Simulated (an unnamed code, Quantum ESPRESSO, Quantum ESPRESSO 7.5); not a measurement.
# In2STe, 1 layer: capacitance across a vacuum gap

Aim: potential against charge for In2STe, 1 layer facing a metal electrode, and the capacitance that follows.

Method: plane-wave DFT, PBEsol, GBRV ultrasoft pseudopotentials (geometry by the unnamed code with PAW datasets; geometry under PBE), in Quantum ESPRESSO 7.5.

### 1. The structure

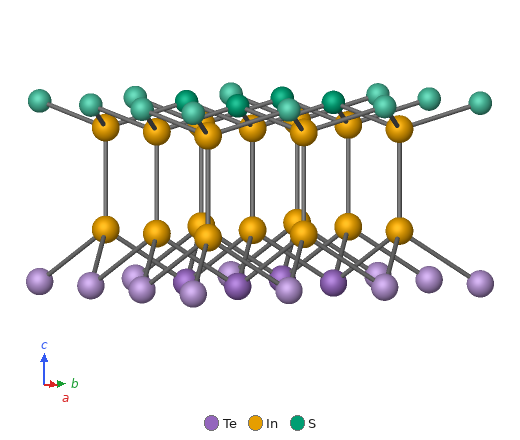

The cell as given, from the side, with the c axis up (tellurium purple, indium orange, sulfur teal). 2×2×1 cells are drawn. Some periodic images of atoms are drawn too.

The cell holds 4 atoms: 1 Te, 2 In and 1 S. Its edges and angles: a = 4.157 Å, b = 4.157 Å, c = 21.038 Å, α = 90.0°, β = 90.0°, γ = 120.0°. It derives from In2STe. Vacuum lies along c.

### 2. Relaxation with the unnamed code

The geometry comes first, from a plane-wave PAW code, so that the later runs on this slab share one structure.

Input file input.yaml:

```yaml
crystal:
  lattice:
    - [4.1574, 0.0, 0.0]
    - [-2.0787, 3.6004140137, 0.0]
    - [0.0, 0.0, 21.0382444634]
  atoms:
    - { symbol: Te, position: [0.3333333333, 0.6666666667, 0.380259865] }
    - { symbol: In, position: [0.0, 0.0, 0.4515201585] }
    - { symbol: In, position: [0.0, 0.0, 0.5865124106] }
    - { symbol: S, position: [0.3333333333, 0.6666666667, 0.619740135] }
kpoints:
  mp_grid: { grid: [6, 6, 1] }
hamiltonian:
  xc: pbe
scf:
  occupations: { method: fermi_dirac, width: 0.05 }
  convergence: { dr2_threshold: 1.0e-08 }
efield:
  axis: 3
  dipole_correction: true
  ramp_position: 0.97
  ramp_width: 0.04
relax:
  f_tol: 0.01
  cell: { fix: [c, alpha, beta] }
output:
  write_potential: true
  write_density: true
  volumetric_format: npy
```

Launch:

```
$ dft run input.yaml --threads 4 --pin off --max-ram 8192MiB --backend cpu --events-out ev --progress --plain --runs-dir out
```

Numbers of over 12 decimals in the logs are rounded to 6 here.

Log:

```text
Warning: relax.cell: scf.convergence.dr2_threshold = 1e-8 eV is looser than the 4e-10 eV advised for a relaxation that steers and ends on the stress (1e-10 eV for each atom of the cell: 4). What an SCF threshold leaves in a stress goes as its square root, and in the free energy as the threshold itself, and one threshold admits the most on a small cell: [figures from the program's tests cut] Set scf.convergence.dr2_threshold to 4e-10 eV or tighter. The threshold is an SCF's pass mark: one that does not reach it within its budget of iterations ends unconverged, or closes short of it on a stop that the run arms, and scf.convergence.dr2_threshold's page says what that costs each kind of run
Engine: dft, x86_64-unknown-linux-gnu
Pseudopotentials: kind: paw
Pseudopotential: Te, paw, valence charge 16, recommended cutoff 420 eV (normal), Te.paw
Pseudopotential: In, paw, valence charge 13, recommended cutoff 420 eV (normal), In.paw
Pseudopotential: S, paw, valence charge 6, recommended cutoff 420 eV (normal), S.paw
Functional definition: PBE
  parameter kappa = 0.804
  parameter beta = 0.066725
  exchange = pbe_x(kappa = kappa, mu = beta*pi^2/3)
  correlation = pbe_c(beta = beta)
Crystal: 4 atoms, lattice volume = 314.908 Å³
Basis set: ecut = 420 eV, 6077 PW (Γ), exchange–correlation on 60×60×288 points (8 copies of the dense FFT grid, shifted against one another)
Bands: 29, of which v1, the nominal top of the filled ones, is band 24 counted from 1 (23 counted from 0)
Symmetry: 6 space group operations
Space group: P3m1 (ITA 156), of the structure as read, at distance tolerance 6.8e-5 Å
k-points: 7 of 36 (time reversal used)
Non-local potential: Te, projectors of the file, l = 0: 2, l = 1: 2, l = 2: 2, l = 3: 2
Non-local potential: In, projectors of the file, l = 0: 2, l = 1: 2, l = 2: 2, l = 3: 2
Non-local potential: S, projectors of the file, l = 0: 2, l = 1: 2, l = 2: 2
PAW form: soft (Blöchl's): semilocal exchange-correlation on the pseudo side does not see the compensation charge
PAW one-centre angular grid: Te, 590 points (default); XC on 64 Gauss nodes
PAW one-centre angular grid: In, 590 points (default); XC on 64 Gauss nodes
PAW one-centre angular grid: S, 110 points (default); XC on 64 Gauss nodes
Initial density: superposition of atomic densities (neutral atoms: chi_scale 0, normalization atom), corrected by the library's trained network
Initial wavefunctions: pseudopotential atomic-orbital guess
Functional: x = pbe(κ = 0.804, μ = 0.219515), c = pbe(β = 0.066725)
SCF iter   1: F=—  HF=-19079.042233 eV  |F-HF|=—  |Δ(HF+E_count)|=         —  Δρ=1.01e-3  dr2=6.70e-3  ethr=1.77e-3  p=0.026 e·Å  D=1.50e-2 V/Å  ΔV_dip=-0.31 eV  dr2_dipole=6.11e-4  V_vac-E_F(+/−)=4.50/4.81 eV  ⟨swp⟩=7.6  Hψ=1053  notcnv=0
efield: sawtooth ramp at fractional position 0.9700 (set: `efield.ramp_position`, or a place that a band, a saddle search or an elastic batch's reference lends), width 0.0400; the density the first Hamiltonian is built on has a dipole p = 0.026 e·Å; the dipole correction subtracts the counter field D = 1.50e-2 V/Å, which shifts the + side's vacuum level by -0.31 eV against the − side's; the planar-averaged density in the ramp window peaks in size at 1.2e-5 e/Å³
preconditioner: auto → Resta (q_TF=auto, 1.994 Å⁻¹)  ε∞=1.9  [insulator: Δε(μ)=0.615 eV  Ē_g=13.274 eV  σ=0.050 eV  W_gap=1.00  n_scr=54 (ndim 8)  ℏωp=12.9 eV  f_vac=0.592  D(μ)=0.01/eV (n_scr^D=0)  ε∞_Penn≈1.9  vacuum switching on, ρ_ref=1.3e-2 e/Å³]
SCF iter   2: F=—  HF=-19079.044455 eV  |F-HF|=—  |Δ(HF+E_count)|=   2.22e-3  Δρ=7.03e-4  dr2=8.45e-3  ethr=1.40e-5  p=0.037 e·Å  D=2.15e-2 V/Å  ΔV_dip=-0.45 eV  dr2_dipole=3.40e-3  V_vac-E_F(+/−)=4.45/4.91 eV  ⟨swp⟩=3.3  Hψ=531  notcnv=0  defer=3
SCF iter   3: F=—  HF=-19079.044652 eV  |F-HF|=—  |Δ(HF+E_count)|=   1.98e-4  Δρ=4.38e-4  dr2=6.06e-3  ethr=1.40e-5  p=0.019 e·Å  D=1.07e-2 V/Å  ΔV_dip=-0.22 eV  dr2_dipole=2.10e-3  V_vac-E_F(+/−)=4.61/4.83 eV  ⟨swp⟩=2.4  Hψ=260  notcnv=0  defer=3
SCF iter   4: F=—  HF=-19079.044751 eV  |F-HF|=—  |Δ(HF+E_count)|=   9.89e-5  Δρ=1.79e-4  dr2=5.42e-4  ethr=1.26e-5  p=0.023 e·Å  D=1.32e-2 V/Å  ΔV_dip=-0.28 eV  dr2_dipole=1.27e-4  V_vac-E_F(+/−)=4.59/4.87 eV  ⟨swp⟩=1.6  Hψ=220  notcnv=0  defer=3
SCF iter   5: F=—  HF=-19079.044891 eV  |F-HF|=—  |Δ(HF+E_count)|=   1.40e-4  Δρ=6.16e-5  dr2=2.94e-5  ethr=1.13e-6  p=0.023 e·Å  D=1.34e-2 V/Å  ΔV_dip=-0.28 eV  dr2_dipole=4.19e-6  V_vac-E_F(+/−)=4.60/4.88 eV  ⟨swp⟩=2.1  Hψ=232  notcnv=0  defer=3
SCF iter   6: F=—  HF=-19079.044875 eV  |F-HF|=—  |Δ(HF+E_count)|=   1.65e-5  Δρ=2.32e-5  dr2=1.72e-6  ethr=6.12e-8  p=0.023 e·Å  D=1.34e-2 V/Å  ΔV_dip=-0.28 eV  dr2_dipole=5.96e-8  V_vac-E_F(+/−)=4.60/4.88 eV  ⟨swp⟩=3.0  Hψ=369  notcnv=0  defer=3
SCF iter   7: F=—  HF=-19079.044799 eV  |F-HF|=—  |Δ(HF+E_count)|=   7.58e-5  Δρ=8.35e-6  dr2=1.85e-7  ethr=3.58e-9  p=0.023 e·Å  D=1.33e-2 V/Å  ΔV_dip=-0.28 eV  dr2_dipole=6.31e-13  V_vac-E_F(+/−)=4.60/4.88 eV  ⟨swp⟩=2.4  Hψ=306  notcnv=0  defer=3
SCF iter   8: F=—  HF=-19079.044799 eV  |F-HF|=—  |Δ(HF+E_count)|=   3.70e-7  Δρ=2.24e-6  dr2=1.85e-8  ethr=3.85e-10  p=0.023 e·Å  D=1.33e-2 V/Å  ΔV_dip=-0.28 eV  dr2_dipole=2.91e-10  V_vac-E_F(+/−)=4.60/4.88 eV  ⟨swp⟩=2.6  Hψ=371  notcnv=0  defer=3
SCF iter   9: F=-19079.044799 eV  HF=-19079.044799 eV  |F-HF|=1.83e-9  |Δ(HF+E_count)|=   2.48e-8  Δρ=4.71e-7  dr2=6.17e-10  ethr=2.08e-11  p=0.023 e·Å  D=1.33e-2 V/Å  ΔV_dip=-0.28 eV  dr2_dipole=1.44e-12  V_vac-E_F(+/−)=4.60/4.88 eV  ⟨swp⟩=8.9  Hψ=1324  notcnv=0
SCF 1 converged in 9 iterations: F = -19079.044799 eV  dr2 = 6.17e-10
  greatest PAW one-centre occupation: 0.998 electrons in one spin orbital (limit 2), on the Te atom at site 0 (counted from 0), in its partial waves of l = 2
relax step   1: F+E_penalty+E_count = -19079.04479938 eV  Δ(F+E_penalty+E_count) = +0.000e0 eV  max|allowed force component| = 1.235e0 eV/Å  Δτ_max = 0.0000 Å  P = +1.086 GPa  Ω = 314.908 Å³  fix = [c, alpha, beta]  reactions: c +0.460 GPa  (9 SCF iters, accepted)
Crystal: 4 atoms, lattice volume = 319.916 Å³
Basis set: ecut = 420 eV, 6173 PW (Γ), exchange–correlation on 60×60×288 points (8 copies of the dense FFT grid, shifted against one another)
Initial density: handed on by an earlier stage of this run
Initial wavefunctions: those handed on with the density
iter 1 solved again at ethr=4.80e-4 eV; its pass at ethr=3.10e-3 eV (dr2=2.30e-1 eV) is discarded
[...]
SCF iter   8: F=—  HF=-19079.268054 eV  |F-HF|=—  |Δ(HF+E_count)|=   4.87e-8  Δρ=1.93e-6  dr2=1.50e-8  ethr=3.48e-10  p=-0.042 e·Å  D=-2.42e-2 V/Å  ΔV_dip=0.51 eV  dr2_dipole=2.51e-12  V_vac-E_F(+/−)=5.28/4.77 eV  ⟨swp⟩=2.4  Hψ=382  notcnv=0  defer=1
SCF iter   9: F=-19079.268054 eV  HF=-19079.268054 eV  |F-HF|=9.79e-10  |Δ(HF+E_count)|=   1.19e-8  Δρ=4.52e-7  dr2=1.71e-9  ethr=2.08e-11  p=-0.042 e·Å  D=-2.42e-2 V/Å  ΔV_dip=0.51 eV  dr2_dipole=1.12e-11  V_vac-E_F(+/−)=5.28/4.77 eV  ⟨swp⟩=8.9  Hψ=1330  notcnv=0
SCF 3 converged in 9 iterations: F = -19079.268054 eV  dr2 = 1.71e-9
relax step   3: F+E_penalty+E_count = -19079.26805367 eV  Δ(F+E_penalty+E_count) = -2.362e-3 eV  max|allowed force component| = 1.674e-1 eV/Å  Δτ_max = 0.0890 Å  P = -0.237 GPa  Ω = 316.397 Å³  energy of the carried Pulay correction = -1.147e-4 eV  fix = [c, alpha, beta]  reactions: c -0.376 GPa  (9 SCF iters, accepted)
[...]
relax step   4: F+E_penalty+E_count = -19079.27312252 eV  Δ(F+E_penalty+E_count) = -5.069e-3 eV  max|allowed force component| = 1.101e-2 eV/Å  Δτ_max = 0.0384 Å  P = -0.044 GPa  Ω = 316.736 Å³  energy of the carried Pulay correction = -1.407e-4 eV  fix = [c, alpha, beta]  reactions: c -0.029 GPa  (8 SCF iters, accepted)
[...]
relax step   5: F+E_penalty+E_count = -19079.27332453 eV  Δ(F+E_penalty+E_count) = -2.020e-4 eV  max|allowed force component| = 6.729e-3 eV/Å  Δτ_max = 0.0026 Å  P = -0.013 GPa  Ω = 316.094 Å³  energy of the carried Pulay correction = -9.145e-5 eV  fix = [c, alpha, beta]  reactions: c +0.002 GPa  (6 SCF iters, accepted)
Initial wavefunctions: pseudopotential atomic-orbital guess (no wavefunctions were taken with the density)
iter 1 solved again at ethr=4.79e-7 eV; its pass at ethr=3.10e-3 eV (dr2=2.30e-4 eV) is discarded
SCF iter   1: F=—  HF=-19079.273200 eV  |F-HF|=—  |Δ(HF+E_count)|=         —  Δρ=2.02e-5  dr2=3.72e-8  ethr=4.79e-7  p=-0.043 e·Å  D=-2.47e-2 V/Å  ΔV_dip=0.52 eV  dr2_dipole=1.42e-10  V_vac-E_F(+/−)=5.29/4.77 eV  ⟨swp⟩=3.1  Hψ=1600  notcnv=0
efield: sawtooth ramp at fractional position 0.9700 (set: `efield.ramp_position`, or a place that a band, a saddle search or an elastic batch's reference lends), width 0.0400; the density the first Hamiltonian is built on has a dipole p = -0.043 e·Å; the dipole correction subtracts the counter field D = -2.47e-2 V/Å, which shifts the + side's vacuum level by +0.52 eV against the − side's; the planar-averaged density in the ramp window peaks in size at 2.0e-6 e/Å³
eigensolver tolerance schedule: the retry pair's looser diagonalisation over-reported the residual by 6186.54 of it (diagonalisation noise at 22.08 of the residual, at the tolerance the schedule requests for it); recorded, not acted on — ethr = c·dr2/N_el stays at c = 1.0e-1
SCF iter   2: F=—  HF=-19079.273307 eV  |F-HF|=—  |Δ(HF+E_count)|=   1.08e-4  Δρ=1.01e-5  dr2=1.14e-8  ethr=7.75e-11  p=-0.043 e·Å  D=-2.47e-2 V/Å  ΔV_dip=0.52 eV  dr2_dipole=6.15e-10  V_vac-E_F(+/−)=5.29/4.77 eV  ⟨swp⟩=3.4  Hψ=558  notcnv=0
SCF iter   3: F=—  HF=-19079.273383 eV  |F-HF|=—  |Δ(HF+E_count)|=   7.53e-5  Δρ=3.65e-6  dr2=1.60e-8  ethr=2.08e-11  p=-0.043 e·Å  D=-2.47e-2 V/Å  ΔV_dip=0.52 eV  dr2_dipole=5.78e-9  V_vac-E_F(+/−)=5.29/4.77 eV  ⟨swp⟩=14.7  Hψ=1568  notcnv=0
SCF iter   4: F=-19079.273404 eV  HF=-19079.273399 eV  |F-HF|=4.62e-6  |Δ(HF+E_count)|=   1.62e-5  Δρ=1.33e-6  dr2=6.32e-9  ethr=2.08e-11  p=-0.043 e·Å  D=-2.47e-2 V/Å  ΔV_dip=0.52 eV  dr2_dipole=2.80e-9  V_vac-E_F(+/−)=5.29/4.77 eV  ⟨swp⟩=7.3  Hψ=1291  notcnv=0
SCF 6 converged in 4 iterations: F = -19079.273404 eV  dr2 = 6.32e-9
relax step   6: F+E_penalty+E_count = -19079.27340359 eV  Δ(F+E_penalty+E_count) = -7.906e-5 eV  max|allowed force component| = 6.757e-3 eV/Å  Δτ_max = 0.0000 Å  P = -0.013 GPa  Ω = 316.094 Å³  fix = [c, alpha, beta]  reactions: c +0.001 GPa  stress off target by 2.08e-2 GPa on what of the cell is left free  SCF on the basis re-selected at this cell (its energy is not comparable with the rows above)  (4 SCF iters)
basis re-selected at this cell: Δ(F+E_penalty+E_count) = -7.906e-5 eV, ΔP = -0.001 GPa vs the last step (what re-selecting the basis moved, of the pressure what is left beyond the Pulay correction that the steps carried, after the strain that the cell walked since its last selection, with what the two solves' SCF thresholds leave and, on support functions, any second-order correction that the steps lacked; it is no m [...]
WARN: The output density's exchange-correlation potential varies sharply where the density is thin. Do not read a vacuum level from v_tot or v_xc, or from such a field of the output density. On a cell that repeats whose density bears no net charge and no dipole along the vacuum's axis use v_es (v_loc + v_h of the components); under efield.dipole_correction with no amplitude use v_es + v_field, which holds any externa [...]
SCF converged after 4 iterations
Free energy (F): -19079.273404 eV
Harris-Foulkes:  -19079.273399 eV  (|F-HF|=4.62e-6)
Internal energy: -19079.273394 eV  (E = F + TS)
E sigma→0 (E₀):  -19079.273399 eV
Entropy (-TS):   -0.000010 eV (-0.003 meV/atom)
Fermi energy:    -0.332817 eV
Dipole field:    D = -0.024669 V/Å  (p = -0.043093 e·Å, saw-weighted, corrected)
Work function:   Φ+ = 5.2940 eV   Φ− = 4.7750 eV
Levels:          The Fermi level and band energies are counted from a zero that moves with the ramp; work functions are not
--- Per-component energies (eV) ---
  E_band       = -762.956496
  E_kinetic    = 770.105507
  E_local      = -25029.290813  (includes V_loc(G=0)·N_el)
  E_nonlocal   = 452.800317
  E_hartree    = 12211.737638
  E_xc         = -650.231938
  E_vxc        = -387.670435  (∫ρ·V_xc dr)
  E_paw        = -13572.811357  (= ΣΔE_a)
  E_vpaw       = -992.212813  (= ΣTr[D̂ρ^β])
  E_aug_tail   = -0.000140  (compensation charges beyond the density's cutoff)
  E_efield     = 0.000532  (sawtooth field / dipole correction)
  E_vefield    = -0.161628  (∫n·V_field dr)
  E_ewald      = 6738.416861
  E_smearing   = -0.000010  (= −TS)
  E_closure    = -0.000000  (closes the sum)
  Σ components = -19079.273404   (vs F -19079.273404, Δ=0.00e0)
--- Forces (eV/Å), atoms counted from 1 ---
  atom   1  Te     0.00000000     0.00000000    -0.00055209
  atom   2  In    -0.00000000    -0.00000000    -0.00180658
  atom   3  In     0.00000000    -0.00000000     0.00675535
  atom   4  S      0.00000000     0.00000000    -0.00440196
  max |Σ_I F_I| component: 5.28e-6 eV/Å
--- Stress (GPa, compression-positive) ---
       -0.020804       0.000000       0.000000
        0.000000      -0.020804      -0.000000
       -0.000000      -0.000000       0.001361
  P = ⅓ Tr σ = -0.0134 GPa (-0.134 kbar)
--- Band table (eV; the first three rows and the last of 7) ---
  k-point 0: bands = [... 20 lower, -2.4347, -1.2551, -0.7986, -0.7986, 0.0980, 1.9134, 3.4056, 3.4056, ... 1 higher]
  k-point 1: bands = [... 20 lower, -2.6597, -2.1686, -1.1625, -1.1287, 0.8848, 2.1940, 3.1236, 3.6826, ... 1 higher]
  k-point 2: bands = [... 20 lower, -3.0532, -2.7146, -1.7319, -1.4644, 0.9664, 1.4643, 3.0901, 3.4805, ... 1 higher]
  k-point 6: bands = [... 20 lower, -3.6611, -2.7910, -2.2456, -2.1997, 1.4061, 1.6228, 2.9785, 3.8732, ... 1 higher]
--- Relaxed structure (5 steps of the walk, 5 accepted, 1 SCFs on fresh bases) ---
  F+E_penalty+E_count = -19079.27340359 eV   max|allowed force component| = 6.757e-3 eV/Å   (the final SCF, on the basis selected at the relaxed cell)
  cell:  # Å, volume = 316.0940 Å³
    - [4.165221, 0, 0]
    - [-2.082611, 3.607187, 0]
    - [0, 0, 21.0382444634]
  atoms:
    - { symbol: Te, position: [0.333333, 0.666667, 0.376800] }
    - { symbol: In, position: [-2.7529407158693428e-18, -3.7793988645497325e-17, 0.447883] }
    - { symbol: In, position: [-3.2910648858374514e-18, -3.794773840834535e-17, 0.582164] }
    - { symbol: S, position: [0.333333, 0.666667, 0.631185] }
```

Run time: 14 s. Hardware: 4 threads of Intel Xeon Platinum 8488C (Sapphire Rapids), shared host; peak memory 0.69 GiB; 46 s of CPU time.

The steps of the relaxation:

```csv
step,energy less that of the first step (eV),largest force component (eV/Å),pressure (GPa),volume (Å³)
1,0.0000,1.2355,1.09,314.91
2,-0.2209,0.1435,0.07,319.92
3,-0.2233,0.1674,-0.24,316.40
4,-0.2283,0.0110,-0.04,316.74
5,-0.2285,0.0067,-0.01,316.09
6*,-0.2286,0.0068,-0.01,316.09
```

Relaxation steps marked * repeat the geometry before them on a plane-wave basis chosen anew for their cell, so energy and pressure can jump there.

Forces are held to the 6 operations that the run works with; a distortion that breaks them can't arise in this run.

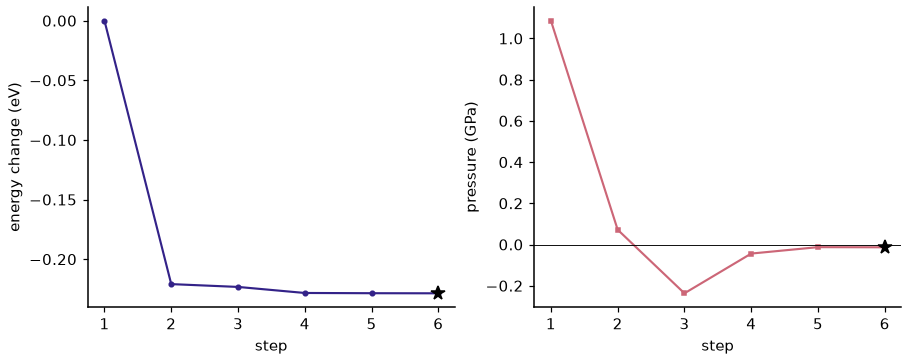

Energy and pressure along the relaxation. Stars mark steps on a basis chosen anew.

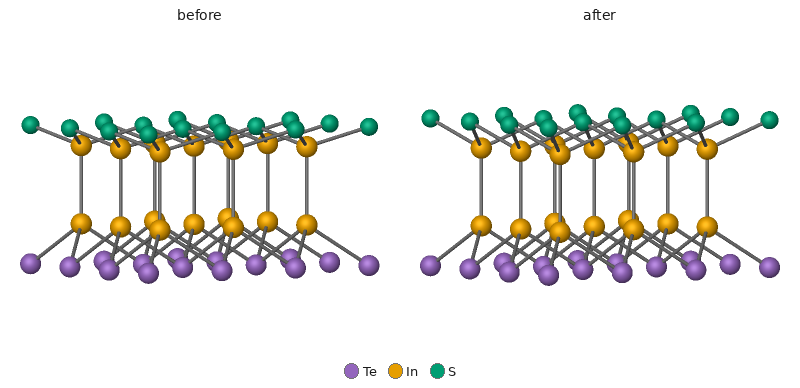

The structure before and after the relaxation, drawn at the same scale.

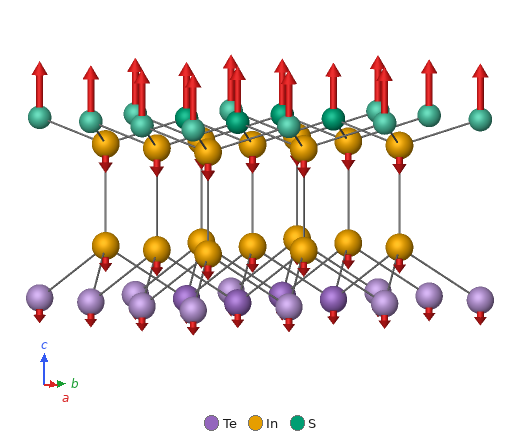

Displacements in the relaxation, exaggerated, measured against the changing cell; the longest in the cell stands for 0.24 Å. 2×2×1 cells are drawn. Some periodic images of atoms are drawn too.

| cell as run | before | after | change |
| --- | --- | --- | --- |
| a (Å) | 4.157 | 4.165 | +0.2 % |
| b (Å) | 4.157 | 4.165 | +0.2 % |

The atoms that moved most (Å, along periodic axes as changes of fractional coordinates times the final cell, across vacuum about the mean position):

| atom | dx | dy | dz | length |
| --- | --- | --- | --- | --- |
| S4 | 0.000 | 0.000 | 0.241 | 0.241 |
| In3 | 0.000 | 0.000 | -0.091 | 0.091 |
| In2 | 0.000 | 0.000 | -0.077 | 0.077 |
| Te1 | 0.000 | 0.000 | -0.073 | 0.073 |

Numbers from this step:

```
free energy                                                      : -19079.2734 eV
Fermi energy                                                     : -0.3328 eV
gap by band count                                                : 0.8966 eV
symmetry operations                                              : 6
dipole along the normal                                          : -0.04309 e·Å
vacuum level at the upper face over a Fermi level inside the gap : 5.294 eV
vacuum level at the lower face over a Fermi level inside the gap : 4.775 eV
```

[end of part 1 of 5]

[Logs are printed without paths, hosts, clocks, repeated set-up lines and the standing remarks that a program may print on its own settings, such as how far it seeks lower states.]

[Hosts, paths, dates, database ids (printed as entryN), source tags and the programs' standing remarks are cut or masked in the printed files.]

[Maps of the electrostatic potential energy from the unnamed code leave out the sawtooth potential of an applied field or a dipole correction, so their vacuum need not be flat; planar profiles and work functions include it.]
